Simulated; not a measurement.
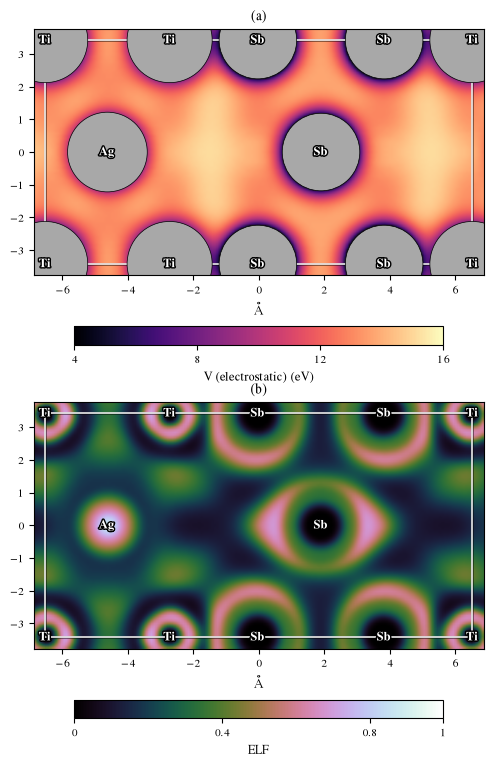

Figure 1: Ti2AgSb3. (a) electrostatic potential energy of an electron; (b) electron localisation function on the (101) plane of the conventional cell. Grey discs cover the atomic cores in the potential map.

Space group Cmmm; a cell that goes back to a database of computed crystals (as listed there, or changed since), not necessarily the ambient phase; started from the Li2CeO3-65 prototype, which need not be the ambient phase; computed without spin polarisation.

Method: DFT, PBEsol, plane waves, PAW.

In a PAW calculation such maps are meaningful between the atoms, not at the nuclei.

```cif
data_structure
_symmetry_space_group_name_H-M 'P 1'
_symmetry_Int_Tables_number 1
_cell_length_a 5.5149
_cell_length_b 13.0581
_cell_length_c 4.0524
_cell_angle_alpha 90.000
_cell_angle_beta 90.000
_cell_angle_gamma 90.000
_cell_volume 291.83
loop_
_atom_site_label
_atom_site_type_symbol
_atom_site_fract_x
_atom_site_fract_y
_atom_site_fract_z
_atom_site_occupancy
Ti1 Ti 0.00000 0.35434 0.50000 1
Ti2 Ti 0.50000 0.85434 0.50000 1
Ti3 Ti 0.00000 0.64566 0.50000 1
Ti4 Ti 0.50000 0.14566 0.50000 1
Ag1 Ag 0.00000 0.00000 0.00000 1
Ag2 Ag 0.50000 0.50000 0.00000 1
Sb1 Sb 0.00000 0.85223 0.50000 1
Sb2 Sb 0.50000 0.35223 0.50000 1
Sb3 Sb 0.00000 0.14777 0.50000 1
Sb4 Sb 0.50000 0.64777 0.50000 1
Sb5 Sb 0.00000 0.50000 0.00000 1
Sb6 Sb 0.50000 0.00000 0.00000 1
```

**Interpret the plot.**

- The section cuts through Ti, Ag and Sb sites.
- Ti–Sb (2.70 Å): the ELF reaches about 0.60 near the midpoint.
- The features right at Ti and Ag lie inside the PAW spheres, where the map follows smoothed inner orbitals and isn't to be read closely.
- Outside the cores the potential energy rises away from the atoms and is highest about 2.4 Å from the nearest atoms; its zero is arbitrary.

The PBEsol relaxation behind this (6 atoms in its input) took 63 s (wall time) on 2 threads of AMD EPYC 7R43 (Zen 3), with a peak memory of 0.62 GiB. The command was `dft run input.yaml --threads 2 --pin off --max-ram 2211MiB --backend cpu --events-out ev --progress --plain --runs-dir out`. The host was shared, so the time is rough. The program was a development build.
